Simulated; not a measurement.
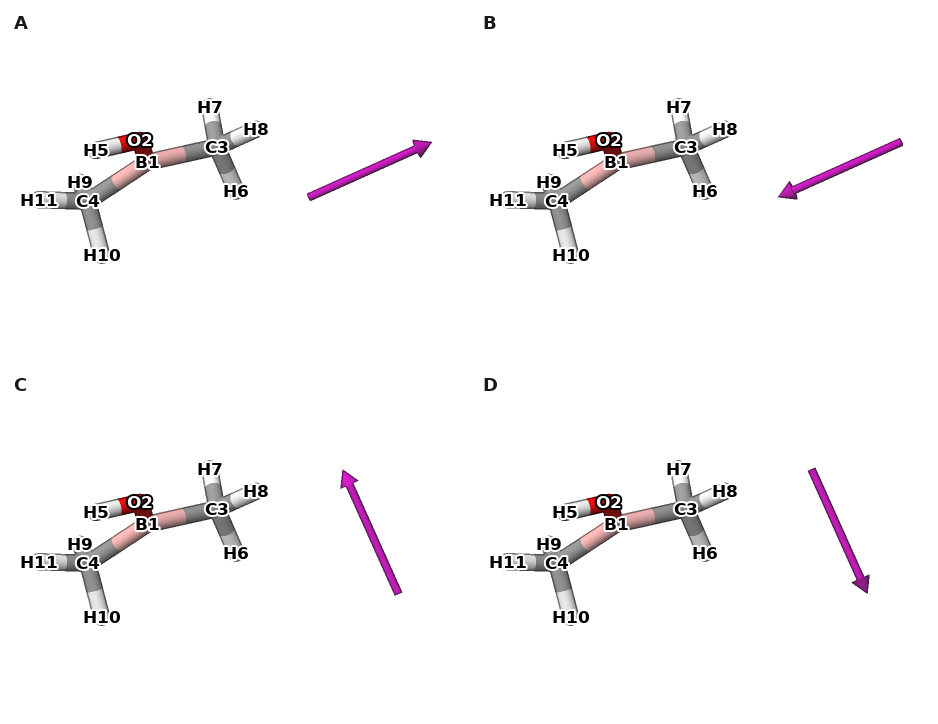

The same molecule four times, each with an arrow. The computed structure is the end point of a PBE0-D4/def2-TZVP optimisation. Properties computed with RKS PBE0-D4/def2-TZVP.

Question: Which arrow points along the dipole moment, from the negative to the positive end?

Answer: B. The dipole moment is 1.42 D; it points from the side of H8 to the side of H11 (the outermost atoms at the two ends).

Time and hardware: the PBE0-D4/def2-TZVP relaxation behind this took 20 s of wall time on one NVIDIA H100 GPU, with 4 threads of AMD EPYC 7R13. Shared host and GPU; development build.
